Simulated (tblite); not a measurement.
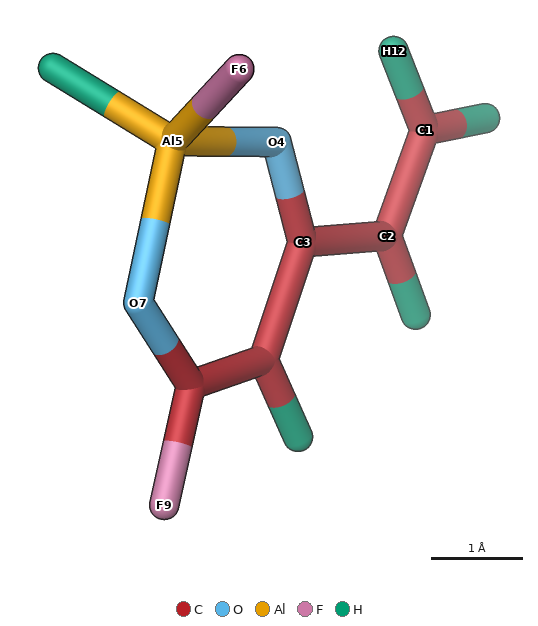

The starting structure (stick view, seen at a tilt; atoms are numbered from 1 in the order of the input). Sticks mark near contacts. Bond lengths as drawn: Al–F 1.80 Å, Al–H 1.61 Å, Al–O 1.85 Å, C–C 1.31 to 1.50 Å, C–F 1.38 Å, C–H 1.07 to 1.10 Å and C–O 1.25 to 1.38 Å.

# Run report: C$_{5}$H$_{5}$AlF$_{2}$O$_{2}$, geometry relaxation (part 1 of 2)

- system: C$_{5}$H$_{5}$AlF$_{2}$O$_{2}$
- method: GFN2-xTB geometry optimisation, gas phase (tblite 0.8.0)

It belongs to a series of runs on one base structure; here: H on Al replaced by F.

Input file:
```
{"job": {"kind": "relax", "xc": "GFN2-xTB", "basis": "xTB"}, "charge": 0, "multiplicity": 1}
C     -2.637300     0.679500    -0.420100
C     -1.817700    -0.341200    -0.481400
C     -0.374800    -0.165700    -0.115800
O     -0.064700     1.003600     0.205100
Al     1.698400     1.317900     0.678000
F      2.442600     2.589200    -0.351100
O      2.545500    -0.318200     0.478000
C      1.757700    -1.370400     0.074100
F      2.400100    -2.587500    -0.063800
C      0.468400    -1.316700    -0.190400
H     -3.692500     0.629400    -0.659500
H     -2.230000     1.628900    -0.110600
H     -2.218500    -1.291400    -0.763800
H      1.718200     1.804500     2.209400
H      0.000200    -2.253900    -0.510000
```

The first line tells a small driver script what to run in tblite; the rest is the geometry in Å.

Hardware: 1 CPU thread, shared host.

Run as:
```bash
OMP_NUM_THREADS=1 python <driver script> task.json out
```

Output:
```
step      E/eV     max force
  0    -871.99013    5.560
  1    -872.57994    2.744
  2    -872.80024    1.779
  3    -872.93249    1.324
  4    -872.99331    0.725
  5    -873.05713    0.656
  6    -873.08167    0.518
  7    -873.10916    0.445
  8    -873.11850    0.348
  9    -873.12669    0.254
 10    -873.13118    0.188
 11    -873.13441    0.148
 12    -873.13621    0.167
 13    -873.13769    0.127
 14    -873.13869    0.072
 15    -873.13957    0.083
 16    -873.14051    0.100
 17    -873.14128    0.100
 18    -873.14172    0.051
 19    -873.14193    0.040
 20    -873.14211    0.041
 21    -873.14230    0.045
 22    -873.14246    0.035
 23    -873.14257    0.023
 24    -873.14263    0.019
 25    -873.14267    0.020
 26    -873.14270    0.019
 27    -873.14274    0.022
 28    -873.14278    0.017
 29    -873.14282    0.017
 30    -873.14286    0.016
 31    -873.14291    0.018
 32    -873.14295    0.020
 33    -873.14300    0.023
 34    -873.14304    0.023
 35    -873.14309    0.021
 36    -873.14315    0.026
 37    -873.14319    0.023
 38    -873.14323    0.016
 39    -873.14326    0.013
 40    -873.14328    0.016
 41    -873.14332    0.019
 42    -873.14336    0.015
 43    -873.14340    0.015
 44    -873.14342    0.013
 45    -873.14344    0.009
```

Trajectory as extended XYZ (Å, eV, eV/Å), 32 of the 46 frames kept, from step=0 to step=45:
```
15
Properties=species:S:1:pos:R:3:forces:R:3 step=0 energy=-871.99013
C    -2.6373    0.6795   -0.4201   -0.7530   1.2040   0.1140
C    -1.8177   -0.3412   -0.4814    1.0360  -0.8980   0.1830
C    -0.3748   -0.1657   -0.1158   -1.4830  -0.9840  -0.6860
O    -0.0647    1.0036    0.2051    1.6160  -0.0280   0.3360
Al    1.6984    1.3179    0.6780    1.8430   2.3890   0.0660
F     2.4426    2.5892   -0.3511   -1.0180  -1.6760   1.0090
O     2.5455   -0.3182    0.4780   -3.0300  -2.8130  -1.2490
C     1.7577   -1.3704    0.0741    4.9530   2.0410   1.4890
F     2.4001   -2.5875   -0.0638   -0.5780   1.7790   0.2780
C     0.4684   -1.3167   -0.1904   -2.8350  -0.4430  -0.6660
H    -3.6925    0.6294   -0.6595    0.2790  -0.0310   0.0470
H    -2.2300    1.6289   -0.1106   -0.2240   0.2140  -0.0260
H    -2.2185   -1.2914   -0.7638    0.3170  -0.5390  -0.1100
H     1.7182    1.8045    2.2094   -0.2000  -0.6070  -0.9080
H     0.0002   -2.2539   -0.5100    0.0770   0.3920   0.1250
15
Properties=species:S:1:pos:R:3:forces:R:3 step=1 energy=-872.57994
C    -2.6480    0.6967   -0.4185    0.8480  -0.8030   0.0010
C    -1.8029   -0.3541   -0.4787   -1.0530   0.9580   0.1060
C    -0.3960   -0.1798   -0.1256   -0.1710  -0.7950  -0.2950
O    -0.0416    1.0032    0.2099    1.5940  -0.4570   0.1950
Al    1.7247    1.3520    0.6790    0.4890   1.8770   0.0880
F     2.4280    2.5653   -0.3367   -0.5850  -1.2530   0.6900
O     2.5022   -0.3583    0.4601   -0.0380   0.1550   0.0300
C     1.8285   -1.3412    0.0953   -2.6770  -0.0360  -0.6030
F     2.3918   -2.5621   -0.0598    0.2290   0.8850   0.2540
C     0.4279   -1.3230   -0.2000    1.5030   0.4140   0.4440
H    -3.6885    0.6290   -0.6589   -0.1080  -0.0170  -0.0300
H    -2.2333    1.6319   -0.1109   -0.1140   0.4510   0.0530
H    -2.2140   -1.2991   -0.7654    0.3090  -0.4630  -0.0840
H     1.7154    1.7959    2.1964    0.0070  -0.5600  -0.7340
H     0.0013   -2.2483   -0.5082   -0.2330  -0.3550  -0.1140
15
Properties=species:S:1:pos:R:3:forces:R:3 step=3 energy=-872.93249
C    -2.6412    0.6990   -0.4163    0.1630  -0.1870   0.0080
C    -1.8208   -0.3510   -0.4763    0.0130   0.3650   0.1220
C    -0.4006   -0.1972   -0.1342    0.2460   0.1310   0.0870
O     0.0282    0.9681    0.2142    0.6630  -0.6480  -0.1060
Al    1.7485    1.4277    0.6896   -0.5070  -0.7600   0.7730
F     2.4039    2.5135   -0.3108    0.3920   0.4740  -0.6970
O     2.4819   -0.3615    0.4548   -0.4850   0.3320  -0.0840
C     1.7732   -1.3282    0.0855    0.5900   0.6030   0.2580
F     2.3964   -2.5169   -0.0484    0.0620   0.3110   0.0890
C     0.4379   -1.3221   -0.1966   -1.2180  -0.3770  -0.3560
H    -3.6854    0.6282   -0.6585   -0.0320   0.0350   0.0020
H    -2.2407    1.6477   -0.1102   -0.0920   0.2010   0.0040
H    -2.1975   -1.3157   -0.7679    0.2050  -0.1750  -0.0180
H     1.7150    1.7701    2.1625    0.0330  -0.2030  -0.0770
H    -0.0033   -2.2537   -0.5095   -0.0320  -0.1010  -0.0060
15
Properties=species:S:1:pos:R:3:forces:R:3 step=4 energy=-872.99331
C    -2.6374    0.6963   -0.4158   -0.2910   0.4070   0.0450
C    -1.8244   -0.3451   -0.4743    0.4290  -0.2660   0.0500
C    -0.3971   -0.1979   -0.1342   -0.0670  -0.1360  -0.0350
O     0.0494    0.9525    0.2134    0.5890  -0.2370  -0.0070
Al    1.7448    1.4298    0.7023   -0.3260  -0.5860   0.2750
F     2.4055    2.5115   -0.3162    0.2660   0.2710  -0.4950
O     2.4732   -0.3558    0.4533   -0.3820   0.4630  -0.0130
C     1.7684   -1.3186    0.0864    0.1950   0.3350   0.1090
F     2.3985   -2.5052   -0.0452    0.0430   0.2810   0.0770
C     0.4243   -1.3270   -0.2006   -0.5220  -0.2480  -0.1740
H    -3.6854    0.6286   -0.6584    0.0650   0.0380   0.0250
H    -2.2433    1.6532   -0.1100   -0.1200   0.0550  -0.0340
H    -2.1917   -1.3209   -0.7685    0.2410   0.0560   0.0480
H     1.7155    1.7628    2.1556    0.0240  -0.1320   0.2060
H    -0.0046   -2.2563   -0.5098   -0.1440  -0.3010  -0.0770
15
Properties=species:S:1:pos:R:3:forces:R:3 step=6 energy=-873.08167
C    -2.6378    0.7044   -0.4129   -0.0610   0.0930   0.0180
C    -1.8191   -0.3407   -0.4688    0.0820   0.0400   0.0010
C    -0.3973   -0.2077   -0.1374    0.0200  -0.2150  -0.0380
O     0.1131    0.9147    0.2121   -0.1870   0.0420  -0.0600
Al    1.7347    1.4259    0.7210    0.2430   0.0530  -0.4540
F     2.4121    2.5052   -0.3365   -0.0330  -0.1810  -0.0010
O     2.4407   -0.3246    0.4510   -0.2200   0.3110   0.0190
C     1.7516   -1.2920    0.0878   -0.1720  -0.0610  -0.0640
F     2.4044   -2.4669   -0.0349    0.0870   0.1660   0.0590
C     0.3980   -1.3456   -0.2104    0.2580  -0.1240   0.0250
H    -3.6834    0.6309   -0.6574    0.0140   0.0280   0.0150
H    -2.2538    1.6668   -0.1111   -0.0740   0.0150  -0.0240
H    -2.1690   -1.3261   -0.7668    0.1630   0.2260   0.0900
H     1.7173    1.7429    2.1579    0.0100  -0.0420   0.5010
H    -0.0159   -2.2792   -0.5155   -0.1310  -0.3490  -0.0870
15
Properties=species:S:1:pos:R:3:forces:R:3 step=7 energy=-873.10916
C    -2.6379    0.7081   -0.4112   -0.0280   0.0820   0.0120
C    -1.8156   -0.3345   -0.4662    0.0460   0.0460  -0.0050
C    -0.3951   -0.2160   -0.1389    0.0290  -0.1180  -0.0290
O     0.1309    0.8985    0.2086   -0.4180   0.1220  -0.0920
Al    1.7381    1.4237    0.7131    0.2500   0.1990   0.0260
F     2.4146    2.4979   -0.3461   -0.0080  -0.1180  -0.0320
O     2.4189   -0.3013    0.4503   -0.1690  -0.0210  -0.0590
C     1.7435   -1.2821    0.0874   -0.1500  -0.0440  -0.0470
F     2.4096   -2.4458   -0.0288    0.1940   0.0690   0.0600
C     0.3921   -1.3594   -0.2149    0.2230  -0.1910   0.0040
H    -3.6827    0.6329   -0.6565    0.0000   0.0070   0.0090
H    -2.2604    1.6732   -0.1123   -0.0440   0.0250  -0.0090
H    -2.1542   -1.3207   -0.7630    0.0480   0.1450   0.0530
H     1.7184    1.7336    2.1772    0.0110  -0.0990   0.1060
H    -0.0246   -2.3001   -0.5205    0.0170  -0.1060   0.0020
15
Properties=species:S:1:pos:R:3:forces:R:3 step=9 energy=-873.12669
C    -2.6381    0.7125   -0.4099    0.0170   0.0220   0.0000
C    -1.8117   -0.3277   -0.4651   -0.0150   0.0110  -0.0090
C    -0.3918   -0.2248   -0.1407    0.0080   0.0660  -0.0090
O     0.1184    0.8972    0.2020   -0.1240   0.0790  -0.0310
Al    1.7493    1.4277    0.7115   -0.0470   0.0420   0.2460
F     2.4173    2.4909   -0.3554    0.0430  -0.0160  -0.0920
O     2.3991   -0.2882    0.4473   -0.1140  -0.0830  -0.0690
C     1.7370   -1.2811    0.0856    0.0840  -0.0440   0.0070
F     2.4232   -2.4325   -0.0225    0.2230   0.0040   0.0520
C     0.3946   -1.3752   -0.2180   -0.0970  -0.0040  -0.0180
H    -3.6828    0.6342   -0.6556    0.0090  -0.0100   0.0080
H    -2.2659    1.6784   -0.1132   -0.0130   0.0720   0.0120
H    -2.1452   -1.3108   -0.7586   -0.0740  -0.0210  -0.0140
H     1.7198    1.7240    2.1937    0.0230  -0.1090  -0.1180
H    -0.0277   -2.3167   -0.5229    0.0780  -0.0100   0.0350
15
Properties=species:S:1:pos:R:3:forces:R:3 step=10 energy=-873.13118
C    -2.6379    0.7145   -0.4095    0.0330  -0.0010  -0.0030
C    -1.8109   -0.3258   -0.4651   -0.0420   0.0080  -0.0130
C    -0.3910   -0.2263   -0.1416   -0.0100   0.0830  -0.0090
O     0.1112    0.8993    0.1995    0.0200   0.0640   0.0050
Al    1.7520    1.4308    0.7159   -0.1270  -0.0230   0.1300
F     2.4187    2.4880   -0.3596    0.0310  -0.0290  -0.0590
O     2.3913   -0.2864    0.4450   -0.0420   0.0220  -0.0260
C     1.7359   -1.2826    0.0848    0.0740  -0.0890  -0.0070
F     2.4323   -2.4288   -0.0196    0.1830  -0.0070   0.0410
C     0.3947   -1.3796   -0.2189   -0.1180   0.0540  -0.0090
H    -3.6826    0.6344   -0.6552    0.0120  -0.0090   0.0090
H    -2.2678    1.6814   -0.1132   -0.0080   0.0650   0.0110
H    -2.1443   -1.3081   -0.7576   -0.0980  -0.0520  -0.0280
H     1.7207    1.7189    2.1959    0.0260  -0.0880  -0.0770
H    -0.0268   -2.3218   -0.5229    0.0660   0.0030   0.0340
15
Properties=species:S:1:pos:R:3:forces:R:3 step=12 energy=-873.13621
C    -2.6368    0.7178   -0.4091    0.0060   0.0110  -0.0020
C    -1.8118   -0.3241   -0.4658   -0.0200  -0.0120  -0.0160
C    -0.3908   -0.2246   -0.1432   -0.0170   0.0320  -0.0090
O     0.1057    0.9039    0.1971    0.0690   0.0070   0.0160
Al    1.7496    1.4341    0.7236   -0.1110  -0.0490  -0.1150
F     2.4207    2.4812   -0.3656   -0.0130  -0.0780   0.0240
O     2.3802   -0.2828    0.4413    0.0160   0.0470   0.0040
C     1.7361   -1.2871    0.0833    0.0220   0.0000  -0.0010
F     2.4506   -2.4237   -0.0141    0.0520   0.0180   0.0190
C     0.3922   -1.3822   -0.2198    0.0360   0.0370   0.0160
H    -3.6815    0.6342   -0.6541    0.0090   0.0030   0.0110
H    -2.2705    1.6875   -0.1129   -0.0050   0.0120  -0.0040
H    -2.1477   -1.3071   -0.7576   -0.0830  -0.0100  -0.0180
H     1.7230    1.7087    2.1963    0.0220  -0.0460   0.0480
H    -0.0234   -2.3277   -0.5213    0.0170   0.0290   0.0260
15
Properties=species:S:1:pos:R:3:forces:R:3 step=13 energy=-873.13769
C    -2.6363    0.7190   -0.4090   -0.0050   0.0120  -0.0020
C    -1.8128   -0.3240   -0.4665    0.0010  -0.0090  -0.0120
C    -0.3912   -0.2229   -0.1439    0.0010  -0.0300  -0.0100
O     0.1060    0.9057    0.1969    0.0120  -0.0230  -0.0040
Al    1.7455    1.4337    0.7235   -0.0600  -0.0280  -0.1080
F     2.4211    2.4772   -0.3668   -0.0190  -0.0750   0.0290
O     2.3773   -0.2811    0.4401    0.0370   0.0260   0.0050
C     1.7373   -1.2884    0.0830    0.0030   0.0470   0.0060
F     2.4579   -2.4220   -0.0119   -0.0050   0.0390   0.0120
C     0.3920   -1.3816   -0.2196    0.0780   0.0170   0.0180
H    -3.6809    0.6342   -0.6535   -0.0010   0.0100   0.0100
H    -2.2714    1.6898   -0.1129   -0.0020  -0.0080  -0.0090
H    -2.1514   -1.3074   -0.7583   -0.0570   0.0270  -0.0050
H     1.7243    1.7042    2.1971    0.0160  -0.0410   0.0490
H    -0.0216   -2.3284   -0.5200   -0.0020   0.0360   0.0220
15
Properties=species:S:1:pos:R:3:forces:R:3 step=15 energy=-873.13957
C    -2.6357    0.7207   -0.4091   -0.0020  -0.0050  -0.0020
C    -1.8139   -0.3241   -0.4679    0.0110   0.0060  -0.0030
C    -0.3913   -0.2228   -0.1453    0.0030  -0.0720  -0.0120
O     0.1057    0.9062    0.1960   -0.0680  -0.0380  -0.0290
Al    1.7373    1.4315    0.7198    0.0130   0.0050   0.0370
F     2.4209    2.4689   -0.3676   -0.0030  -0.0280  -0.0130
O     2.3762   -0.2777    0.4388    0.0680   0.0210   0.0050
C     1.7401   -1.2871    0.0833    0.0100   0.0610   0.0130
F     2.4661   -2.4178   -0.0086   -0.0470   0.0420   0.0040
C     0.3946   -1.3800   -0.2188    0.0380  -0.0110   0.0030
H    -3.6803    0.6348   -0.6521   -0.0110   0.0140   0.0070
H    -2.2724    1.6922   -0.1133    0.0080  -0.0140  -0.0100
H    -2.1591   -1.3061   -0.7593   -0.0190   0.0450   0.0040
H     1.7268    1.6962    2.1995    0.0040  -0.0460  -0.0190
H    -0.0194   -2.3270   -0.5171   -0.0060   0.0200   0.0140
15
Properties=species:S:1:pos:R:3:forces:R:3 step=16 energy=-873.14051
C    -2.6354    0.7215   -0.4093    0.0010  -0.0100  -0.0020
C    -1.8141   -0.3239   -0.4688   -0.0010   0.0060  -0.0010
C    -0.3913   -0.2247   -0.1464   -0.0080  -0.0470  -0.0090
O     0.1039    0.9052    0.1947   -0.0670  -0.0240  -0.0260
Al    1.7331    1.4302    0.7183    0.0330   0.0130   0.0940
F     2.4207    2.4636   -0.3683    0.0060  -0.0010  -0.0340
O     2.3776   -0.2751    0.4383    0.0660   0.0210   0.0030
C     1.7421   -1.2846    0.0838    0.0230   0.0510   0.0140
F     2.4691   -2.4142   -0.0068   -0.0420   0.0240   0.0020
C     0.3970   -1.3796   -0.2183   -0.0060  -0.0130  -0.0040
H    -3.6803    0.6356   -0.6512   -0.0090   0.0130   0.0060
H    -2.2728    1.6930   -0.1139    0.0140  -0.0080  -0.0080
H    -2.1638   -1.3041   -0.7598   -0.0080   0.0250   0.0000
H     1.7283    1.6907    2.2007   -0.0040  -0.0450  -0.0430
H    -0.0185   -2.3257   -0.5151    0.0020  -0.0050   0.0080
15
Properties=species:S:1:pos:R:3:forces:R:3 step=17 energy=-873.14128
C    -2.6351    0.7220   -0.4094    0.0000  -0.0050  -0.0010
C    -1.8144   -0.3237   -0.4696   -0.0170  -0.0020  -0.0020
C    -0.3916   -0.2272   -0.1475   -0.0160  -0.0050  -0.0040
O     0.1013    0.9039    0.1931   -0.0370  -0.0040  -0.0120
Al    1.7300    1.4294    0.7185    0.0360   0.0150   0.0920
F     2.4205    2.4587   -0.3696    0.0060   0.0130  -0.0400
O     2.3800   -0.2721    0.4380    0.0440   0.0140  -0.0030
C     1.7441   -1.2814    0.0845    0.0270   0.0360   0.0120
F     2.4711   -2.4105   -0.0050   -0.0270   0.0020   0.0000
C     0.3994   -1.3795   -0.2179   -0.0320  -0.0020  -0.0040
H    -3.6805    0.6365   -0.6503   -0.0040   0.0100   0.0050
H    -2.2729    1.6937   -0.1146    0.0200  -0.0030  -0.0060
H    -2.1681   -1.3018   -0.7602   -0.0040  -0.0040  -0.0060
H     1.7295    1.6849    2.2011   -0.0100  -0.0370  -0.0350
H    -0.0176   -2.3249   -0.5132    0.0140  -0.0300   0.0030
15
Properties=species:S:1:pos:R:3:forces:R:3 step=19 energy=-873.14193
C    -2.6351    0.7225   -0.4094   -0.0050   0.0040   0.0000
C    -1.8155   -0.3240   -0.4703   -0.0180  -0.0090  -0.0030
C    -0.3927   -0.2292   -0.1486   -0.0120   0.0260   0.0020
O     0.0983    0.9030    0.1916    0.0130   0.0160   0.0090
Al    1.7292    1.4297    0.7213    0.0170   0.0040  -0.0050
F     2.4203    2.4548   -0.3719   -0.0060   0.0050  -0.0170
O     2.3838   -0.2690    0.4376    0.0050   0.0050  -0.0090
C     1.7459   -1.2774    0.0853   -0.0040   0.0060  -0.0010
F     2.4714   -2.4074   -0.0036   -0.0100  -0.0070   0.0010
C     0.4006   -1.3794   -0.2175   -0.0130   0.0110   0.0040
H    -3.6807    0.6377   -0.6493   -0.0030   0.0100   0.0040
H    -2.2719    1.6940   -0.1154    0.0210  -0.0020  -0.0040
H    -2.1717   -1.3005   -0.7609   -0.0040  -0.0260  -0.0110
H     1.7299    1.6786    2.2007   -0.0120  -0.0180   0.0240
H    -0.0161   -2.3256   -0.5115    0.0310  -0.0250   0.0060
15
Properties=species:S:1:pos:R:3:forces:R:3 step=20 energy=-873.14211
C    -2.6352    0.7227   -0.4095   -0.0050   0.0030  -0.0010
C    -1.8163   -0.3243   -0.4705   -0.0090  -0.0080  -0.0020
C    -0.3934   -0.2289   -0.1488   -0.0050   0.0180   0.0030
O     0.0979    0.9032    0.1915    0.0180   0.0130   0.0110
Al    1.7298    1.4300    0.7223    0.0070  -0.0010  -0.0350
F     2.4201    2.4543   -0.3730   -0.0100   0.0000  -0.0070
O     2.3850   -0.2682    0.4372   -0.0080   0.0000  -0.0120
C     1.7461   -1.2763    0.0855   -0.0170  -0.0030  -0.0060
F     2.4709   -2.4070   -0.0033   -0.0100  -0.0020   0.0020
C     0.4004   -1.3790   -0.2173    0.0040   0.0110   0.0070
H    -3.6809    0.6383   -0.6489   -0.0060   0.0120   0.0030
H    -2.2711    1.6940   -0.1157    0.0180  -0.0050  -0.0040
H    -2.1725   -1.3010   -0.7614   -0.0010  -0.0180  -0.0070
H     1.7296    1.6767    2.2009   -0.0100  -0.0120   0.0380
H    -0.0149   -2.3265   -0.5110    0.0340  -0.0080   0.0110
15
Properties=species:S:1:pos:R:3:forces:R:3 step=22 energy=-873.14246
C    -2.6357    0.7231   -0.4096    0.0000  -0.0040  -0.0030
C    -1.8184   -0.3252   -0.4712    0.0130   0.0020   0.0000
C    -0.3948   -0.2278   -0.1491    0.0080  -0.0080   0.0030
O     0.0975    0.9042    0.1917    0.0040  -0.0060   0.0020
Al    1.7309    1.4304    0.7227   -0.0100  -0.0050  -0.0300
F     2.4192    2.4529   -0.3760   -0.0110   0.0000   0.0040
O     2.3871   -0.2664    0.4357   -0.0220  -0.0060  -0.0150
C     1.7462   -1.2739    0.0856   -0.0180  -0.0110  -0.0070
F     2.4695   -2.4059   -0.0024   -0.0080   0.0040   0.0030
C     0.4001   -1.3777   -0.2165    0.0160   0.0060   0.0060
H    -3.6817    0.6404   -0.6480   -0.0070   0.0150   0.0030
H    -2.2682    1.6936   -0.1166    0.0090  -0.0110  -0.0050
H    -2.1745   -1.3026   -0.7627    0.0110   0.0090   0.0050
H     1.7285    1.6714    2.2035   -0.0060  -0.0070   0.0190
H    -0.0101   -2.3285   -0.5089    0.0220   0.0230   0.0140
```

Run time: the GFN2-xTB geometry optimisation behind this (15 atoms in its input) took 0.28 s of wall time on one thread of Arm Neoverse V2, with a peak memory of 0.18 GiB. The machine was shared with other jobs.
